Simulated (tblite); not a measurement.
**Geometry relaxation, with input and output: C4H4FO2 (part 1 of 4)**

System: C4H4FO2, multiplicity 2, SMILES C[C@@H]1O[C@]1(F)[C]=O.
Method: GFN2-xTB geometry optimisation, gas phase (tblite 0.8.0).

It belongs to a series of runs on one base structure; here: H removed from acyl C.

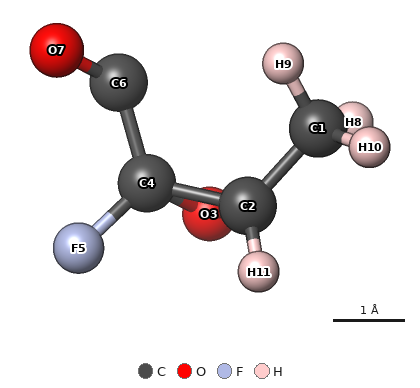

Fig. 1: The input geometry (ball-and-stick view, seen on its broad side; atoms are numbered from 1 in the order of the input). Bond lengths as drawn: C–C 1.49 to 1.51 Å, C–F 1.38 Å, C–H 1.09 to 1.12 Å and C–O 1.22 to 1.42 Å.

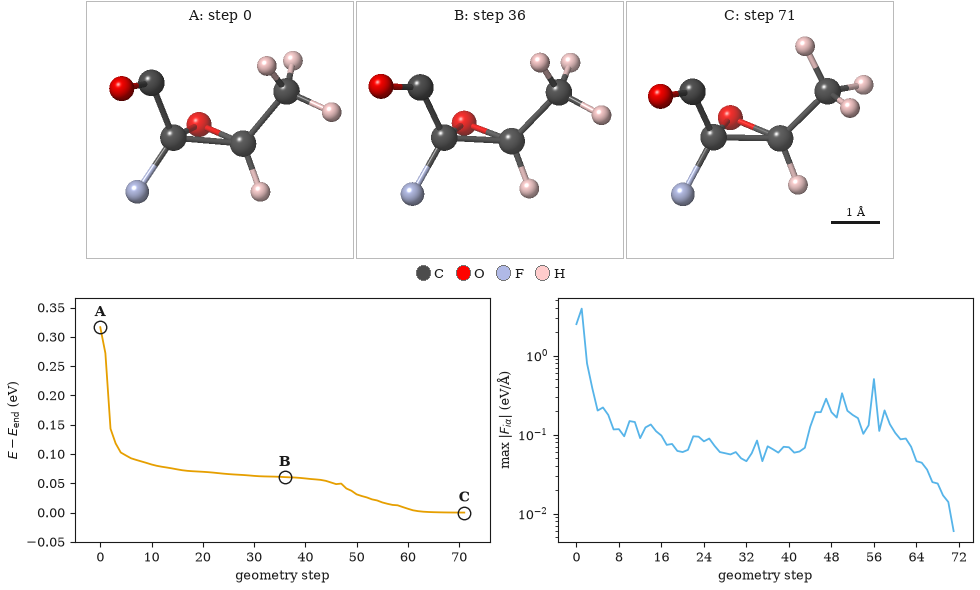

Fig. 2: Frames of the relaxation (ball-and-stick view, seen at a tilt) above the curves, on which the letters mark them (steps are counted from 0).

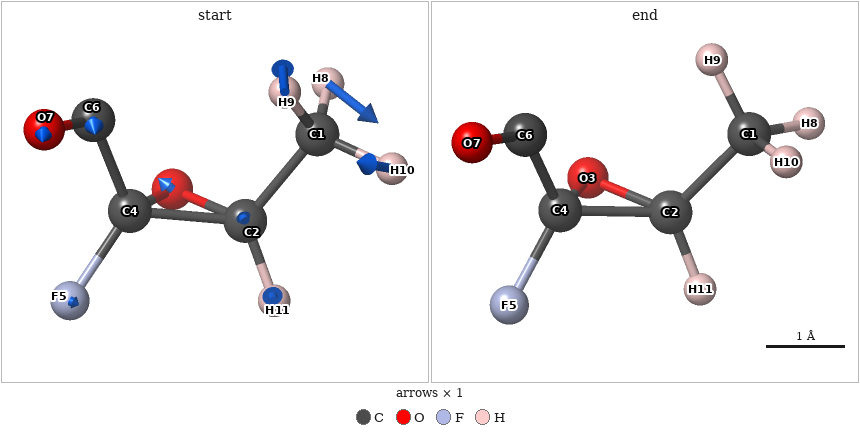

Fig. 3: Before (left) and after (right) the relaxation, at one scale (ball-and-stick view, seen at a tilt). The blue arrows give the displacements, at true length. The largest move after the best rigid fit is that of H8, 0.83 Å. By element the largest moves are H 0.83 Å, C 0.31 Å, O 0.24 Å, F 0.14 Å. Distances before and after: C4–C6 1.494 → 1.460 Å, C6–O7 1.217 → 1.185 Å, O3–C4 1.401 → 1.372 Å, C1–H8 1.116 → 1.088 Å. Among the angles that change: C4–C6–O7 123.0° → 132.7°, C1–C2–O3 112.2° → 118.7°, C1–C2–H11 120.4° → 116.5°. After 71 geometry steps the energy has fallen by 0.317 eV. Largest force component: 2.5 eV/Å at the start, 0.006 eV/Å at the end. (Atoms are counted from 1 in the order of the input.)

The input and output of the run follow.

## Input
```
{"job": {"kind": "relax", "xc": "GFN2-xTB", "basis": "xTB"}, "charge": 0, "multiplicity": 2}
C     -1.326000     0.557900    -0.068800
C     -0.412100    -0.541300    -0.514600
O      0.016200    -1.356600     0.568700
C      1.015400    -0.574100    -0.025000
F      1.946300    -1.304300    -0.743400
C      1.515500     0.595300     0.758200
O      2.482600     1.252300     0.421800
H     -1.890100     0.180700     0.816700
H     -0.738200     1.459200     0.153500
H     -2.013300     0.793800    -0.893600
H     -0.591000    -1.060200    -1.459600
```

The first line tells a small driver script what to run in tblite; the rest is the geometry in Å.

Command:
```bash
OMP_NUM_THREADS=1 python <driver script> task.json out
```

## The program's output
```
step      E/eV     max force
  0    -634.99149    3.309
  1    -635.03595    4.946
  2    -635.16487    0.840
  3    -635.18997    0.546
  4    -635.20545    0.271
  5    -635.21050    0.251
  6    -635.21535    0.196
  7    -635.21809    0.143
  8    -635.22066    0.142
  9    -635.22321    0.147
 10    -635.22593    0.171
 11    -635.22814    0.147
 12    -635.22978    0.104
 13    -635.23114    0.136
 14    -635.23262    0.142
 15    -635.23427    0.123
 16    -635.23576    0.110
 17    -635.23680    0.077
 18    -635.23745    0.076
 19    -635.23792    0.063
 20    -635.23840    0.069
 21    -635.23900    0.072
 22    -635.23977    0.104
 23    -635.24068    0.100
 24    -635.24157    0.094
 25    -635.24233    0.103
 26    -635.24294    0.085
 27    -635.24344    0.064
 28    -635.24396    0.065
 29    -635.24463    0.075
 30    -635.24540    0.069
 31    -635.24598    0.057
 32    -635.24629    0.047
 33    -635.24649    0.064
 34    -635.24668    0.090
 35    -635.24700    0.051
 36    -635.24747    0.098
 37    -635.24787    0.090
 38    -635.24822    0.087
 39    -635.24889    0.096
 40    -635.24975    0.087
 41    -635.25069    0.087
 42    -635.25140    0.069
 43    -635.25223    0.088
 44    -635.25387    0.146
 45    -635.25663    0.209
 46    -635.25946    0.194
 47    -635.25854    0.422
 48    -635.26691    0.230
 49    -635.27081    0.181
 50    -635.27691    0.368
 51    -635.27979    0.216
 52    -635.28220    0.193
 53    -635.28548    0.185
 54    -635.28734    0.125
 55    -635.29069    0.169
 56    -635.29301    0.577
 57    -635.29495    0.144
 58    -635.29561    0.207
 59    -635.29862    0.187
 60    -635.30148    0.115
 61    -635.30415    0.111
 62    -635.30562    0.093
 63    -635.30654    0.073
 64    -635.30705    0.050
 65    -635.30737    0.046
 66    -635.30758    0.042
 67    -635.30776    0.030
 68    -635.30788    0.025
 69    -635.30796    0.022
 70    -635.30800    0.015
 71    -635.30801    0.007
```

## Trajectory as extended XYZ (Å, eV, eV/Å), 72 frames, from step=0 to step=71
```
11
Properties=species:S:1:pos:R:3:forces:R:3 step=0 energy=-634.99149
C    -1.3260    0.5579   -0.0688   -0.5080   0.2950  -0.3220
C    -0.4121   -0.5413   -0.5146    1.0040  -0.5380   0.7860
O     0.0162   -1.3566    0.5687    0.7750   0.1830  -1.0780
C     1.0154   -0.5741   -0.0250   -1.1870  -0.5150   0.7370
F     1.9463   -1.3043   -0.7434   -0.5490   0.5970   0.4290
C     1.5155    0.5953    0.7582    2.4950   0.7740  -2.0310
O     2.4826    1.2523    0.4218   -2.0830  -1.1370   1.2050
H    -1.8901    0.1807    0.8167    0.4180   0.5860  -0.6730
H    -0.7382    1.4592    0.1535   -0.4250  -0.2790   0.2210
H    -2.0133    0.7938   -0.8936    0.0680  -0.0080   0.4400
H    -0.5910   -1.0602   -1.4596   -0.0070   0.0420   0.2860
11
Properties=species:S:1:pos:R:3:forces:R:3 step=1 energy=-635.03595
C    -1.3332    0.5621   -0.0734    0.1420  -0.0790  -0.1740
C    -0.3978   -0.5490   -0.5033   -0.1520   0.1580  -0.2180
O     0.0273   -1.3540    0.5533    0.2850  -0.6950   0.1390
C     0.9985   -0.5815   -0.0145    0.0880   0.1420   0.2600
F     1.9385   -1.2957   -0.7373   -0.2860   0.2650   0.1400
C     1.5512    0.6063    0.7291   -3.7580  -3.0830   0.5640
O     2.4528    1.2360    0.4390    3.9190   2.8600  -0.9610
H    -1.8841    0.1891    0.8071    0.2080   0.4590  -0.4210
H    -0.7443    1.4552    0.1566   -0.3530  -0.1390   0.1950
H    -2.0124    0.7937   -0.8873   -0.1370   0.0370   0.1090
H    -0.5910   -1.0596   -1.4555    0.0450   0.0750   0.3660
11
Properties=species:S:1:pos:R:3:forces:R:3 step=2 energy=-635.16487
C    -1.3342    0.5627   -0.0760    0.2870  -0.1560  -0.1550
C    -0.3949   -0.5500   -0.5018   -0.4260   0.2260  -0.2390
O     0.0325   -1.3584    0.5500    0.0200  -0.7950   0.2720
C     0.9944   -0.5825   -0.0096    0.4800   0.1790   0.1670
F     1.9342   -1.2914   -0.7345   -0.2300   0.2350   0.0840
C     1.5332    0.5865    0.7252    0.4410  -0.0090  -0.6620
O     2.4737    1.2528    0.4367   -0.2630  -0.0950   0.3400
H    -1.8809    0.1949    0.8013    0.0990   0.3670  -0.2660
H    -0.7486    1.4531    0.1590   -0.2840  -0.0560   0.1790
H    -2.0131    0.7939   -0.8848   -0.1920   0.0510  -0.0080
H    -0.5907   -1.0589   -1.4516    0.0700   0.0540   0.2900
11
Properties=species:S:1:pos:R:3:forces:R:3 step=3 energy=-635.18997
C    -1.3305    0.5607   -0.0788    0.0650  -0.0230  -0.1860
C    -0.4001   -0.5471   -0.5047    0.1530  -0.1060   0.2950
O     0.0342   -1.3707    0.5529    0.0860  -0.2160  -0.1500
C     1.0000   -0.5803   -0.0060   -0.1500  -0.1670   0.0710
F     1.9298   -1.2869   -0.7326   -0.0830   0.1180  -0.0400
C     1.5354    0.5817    0.7147    0.3600   0.1440  -0.3840
O     2.4747    1.2553    0.4410   -0.1730  -0.0620   0.2650
H    -1.8787    0.2015    0.7961    0.0320   0.2810  -0.1540
H    -0.7537    1.4517    0.1621   -0.1970   0.0110   0.1560
H    -2.0160    0.7947   -0.8842   -0.1310   0.0330   0.0120
H    -0.5897   -1.0579   -1.4466    0.0360  -0.0150   0.1160
11
Properties=species:S:1:pos:R:3:forces:R:3 step=4 energy=-635.20545
C    -1.3278    0.5595   -0.0848   -0.0120   0.0350  -0.0970
C    -0.3984   -0.5482   -0.4995    0.0980  -0.1790   0.1790
O     0.0385   -1.3822    0.5501   -0.0190  -0.0860  -0.0410
C     0.9982   -0.5830   -0.0011   -0.0370  -0.1560  -0.0510
F     1.9246   -1.2809   -0.7315    0.0740  -0.0460  -0.2010
C     1.5399    0.5771    0.6998    0.0880   0.1920  -0.0080
O     2.4765    1.2594    0.4484    0.0150   0.0030   0.1180
H    -1.8759    0.2123    0.7885   -0.0720   0.1630  -0.0080
H    -0.7615    1.4506    0.1675   -0.0920   0.0910   0.1030
H    -2.0202    0.7958   -0.8828   -0.0850   0.0100  -0.0490
H    -0.5883   -1.0575   -1.4406    0.0420  -0.0270   0.0570
11
Properties=species:S:1:pos:R:3:forces:R:3 step=5 energy=-635.21050
C    -1.3268    0.5596   -0.0884   -0.0400   0.0390  -0.0170
C    -0.3971   -0.5513   -0.4956    0.0190  -0.1210   0.0950
O     0.0394   -1.3886    0.5492    0.0050  -0.0280   0.0110
C     0.9981   -0.5861   -0.0003    0.0480  -0.1000  -0.0440
F     1.9240   -1.2796   -0.7347    0.0910  -0.0800  -0.2200
C     1.5419    0.5780    0.6947   -0.0660   0.0960   0.0850
O     2.4784    1.2615    0.4527    0.0990   0.0370   0.0570
H    -1.8762    0.2189    0.7857   -0.0970   0.1170   0.0190
H    -0.7659    1.4517    0.1711   -0.0550   0.0920   0.0560
H    -2.0233    0.7963   -0.8833   -0.0410  -0.0070  -0.0640
H    -0.5871   -1.0578   -1.4372    0.0350  -0.0450   0.0220
11
Properties=species:S:1:pos:R:3:forces:R:3 step=6 energy=-635.21535
C    -1.3264    0.5603   -0.0921   -0.0590   0.0370   0.0610
C    -0.3963   -0.5564   -0.4902   -0.0440  -0.0110   0.0080
O     0.0407   -1.3961    0.5491    0.0770   0.0400   0.0480
C     1.0000   -0.5909   -0.0002    0.1070  -0.0200  -0.0160
F     1.9252   -1.2800   -0.7426    0.0520  -0.0660  -0.1770
C     1.5429    0.5810    0.6909   -0.1450  -0.0280   0.0890
O     2.4818    1.2640    0.4586    0.0990   0.0160   0.0260
H    -1.8786    0.2283    0.7831   -0.1130   0.0650   0.0320
H    -0.7716    1.4548    0.1759   -0.0260   0.0590  -0.0110
H    -2.0271    0.7967   -0.8853    0.0310  -0.0300  -0.0560
H    -0.5850   -1.0591   -1.4333    0.0210  -0.0610  -0.0040
11
Properties=species:S:1:pos:R:3:forces:R:3 step=7 energy=-635.21809
C    -1.3273    0.5614   -0.0932   -0.0490   0.0180   0.0810
C    -0.3965   -0.5596   -0.4866   -0.0380   0.0550  -0.0220
O     0.0429   -1.3996    0.5498    0.1160   0.0680   0.0490
C     1.0030   -0.5942   -0.0005    0.0920   0.0300  -0.0110
F     1.9268   -1.2814   -0.7506   -0.0030  -0.0230  -0.1130
C     1.5422    0.5832    0.6901   -0.1020  -0.0820   0.0310
O     2.4843    1.2647    0.4629    0.0310  -0.0330   0.0350
H    -1.8823    0.2349    0.7824   -0.1120   0.0370   0.0300
H    -0.7755    1.4578    0.1785   -0.0170   0.0260  -0.0480
H    -2.0288    0.7964   -0.8875    0.0720  -0.0400  -0.0390
H    -0.5834   -1.0610   -1.4312    0.0100  -0.0560   0.0060
11
Properties=species:S:1:pos:R:3:forces:R:3 step=8 energy=-635.22066
C    -1.3290    0.5627   -0.0927   -0.0220  -0.0120   0.0670
C    -0.3969   -0.5615   -0.4834   -0.0030   0.0880  -0.0200
O     0.0471   -1.4010    0.5512    0.1170   0.0730   0.0340
C     1.0071   -0.5968   -0.0015    0.0400   0.0670  -0.0280
F     1.9284   -1.2832   -0.7602   -0.0590   0.0300  -0.0440
C     1.5404    0.5845    0.6899   -0.0080  -0.0990  -0.0400
O     2.4863    1.2640    0.4679   -0.0450  -0.0770   0.0580
H    -1.8881    0.2416    0.7825   -0.0990   0.0150   0.0210
H    -0.7792    1.4611    0.1799   -0.0140  -0.0050  -0.0690
H    -2.0289    0.7952   -0.8904    0.0940  -0.0430  -0.0200
H    -0.5818   -1.0639   -1.4291    0.0000  -0.0350   0.0400
11
Properties=species:S:1:pos:R:3:forces:R:3 step=9 energy=-635.22321
C    -1.3312    0.5638   -0.0910    0.0100  -0.0390   0.0340
C    -0.3970   -0.5620   -0.4803    0.0300   0.0800   0.0040
O     0.0533   -1.4006    0.5531    0.0760   0.0580   0.0140
C     1.0114   -0.5981   -0.0032   -0.0200   0.0820  -0.0570
F     1.9288   -1.2844   -0.7707   -0.0940   0.0720   0.0070
C     1.5384    0.5838    0.6893    0.0840  -0.0830  -0.0830
O     2.4875    1.2619    0.4737   -0.0870  -0.0910   0.0760
H    -1.8958    0.2482    0.7832   -0.0730  -0.0040   0.0040
H    -0.7830    1.4643    0.1798   -0.0110  -0.0270  -0.0710
H    -2.0270    0.7932   -0.8936    0.0950  -0.0420  -0.0070
H    -0.5802   -1.0675   -1.4263   -0.0100  -0.0060   0.0780
11
Properties=species:S:1:pos:R:3:forces:R:3 step=10 energy=-635.22593
C    -1.3336    0.5643   -0.0883    0.0330  -0.0520  -0.0050
C    -0.3964   -0.5612   -0.4767    0.0410   0.0370   0.0390
O     0.0616   -1.3989    0.5554    0.0050   0.0290  -0.0040
C     1.0158   -0.5981   -0.0064   -0.0700   0.0710  -0.0840
F     1.9275   -1.2845   -0.7823   -0.0980   0.0920   0.0280
C     1.5368    0.5809    0.6875    0.1480  -0.0360  -0.0780
O     2.4884    1.2585    0.4813   -0.0730  -0.0660   0.0800
H    -1.9058    0.2555    0.7841   -0.0340  -0.0230  -0.0190
H    -0.7874    1.4674    0.1783   -0.0040  -0.0380  -0.0560
H    -2.0229    0.7902   -0.8974    0.0760  -0.0380  -0.0030
H    -0.5787   -1.0714   -1.4216   -0.0250   0.0230   0.1040
11
Properties=species:S:1:pos:R:3:forces:R:3 step=11 energy=-635.22814
C    -1.3351    0.5639   -0.0860    0.0320  -0.0400  -0.0290
C    -0.3955   -0.5599   -0.4732    0.0140  -0.0130   0.0590
O     0.0687   -1.3970    0.5574   -0.0510   0.0040  -0.0070
C     1.0184   -0.5966   -0.0106   -0.0810   0.0440  -0.0810
F     1.9247   -1.2828   -0.7916   -0.0700   0.0790   0.0060
C     1.5369    0.5769    0.6851    0.1440   0.0140  -0.0250
O     2.4891    1.2554    0.4889   -0.0040  -0.0140   0.0650
H    -1.9147    0.2612    0.7843    0.0030  -0.0380  -0.0380
H    -0.7911    1.4692    0.1759    0.0080  -0.0350  -0.0320
H    -2.0181    0.7868   -0.9006    0.0460  -0.0330  -0.0130
H    -0.5779   -1.0743   -1.4157   -0.0410   0.0330   0.0950
11
Properties=species:S:1:pos:R:3:forces:R:3 step=12 energy=-635.22978
C    -1.3356    0.5628   -0.0848    0.0120  -0.0120  -0.0320
C    -0.3950   -0.5590   -0.4698   -0.0290  -0.0430   0.0540
O     0.0730   -1.3958    0.5589   -0.0640  -0.0070   0.0030
C     1.0189   -0.5945   -0.0148   -0.0560   0.0220  -0.0420
F     1.9212   -1.2801   -0.7982   -0.0320   0.0470  -0.0330
C     1.5389    0.5734    0.6830    0.0900   0.0380   0.0370
O     2.4906    1.2536    0.4953    0.0740   0.0350   0.0400
H    -1.9210    0.2646    0.7835    0.0250  -0.0470  -0.0450
H    -0.7937    1.4697    0.1736    0.0210  -0.0250  -0.0090
H    -2.0137    0.7837   -0.9032    0.0170  -0.0280  -0.0300
H    -0.5782   -1.0758   -1.4096   -0.0570   0.0200   0.0560
11
Properties=species:S:1:pos:R:3:forces:R:3 step=13 energy=-635.23114
C    -1.3358    0.5617   -0.0845   -0.0140   0.0150  -0.0240
C    -0.3954   -0.5589   -0.4661   -0.0600  -0.0490   0.0300
O     0.0754   -1.3951    0.5603   -0.0410  -0.0050   0.0190
C     1.0185   -0.5923   -0.0189   -0.0160   0.0130   0.0140
F     1.9176   -1.2768   -0.8041   -0.0070   0.0200  -0.0640
C     1.5421    0.5711    0.6819    0.0300   0.0380   0.0770
O     2.4934    1.2529    0.5013    0.1230   0.0560   0.0170
H    -1.9255    0.2665    0.7819    0.0320  -0.0490  -0.0400
H    -0.7954    1.4696    0.1716    0.0320  -0.0130   0.0080
H    -2.0098    0.7806   -0.9059   -0.0070  -0.0220  -0.0440
H    -0.5796   -1.0766   -1.4036   -0.0730  -0.0040   0.0070
```

The GFN2-xTB geometry optimisation behind this (11 atoms in its input) took 0.83 s (wall time) on one thread of Intel Xeon at 2.5 GHz, with a peak memory of 0.18 GiB. The host was shared, so the time is rough.
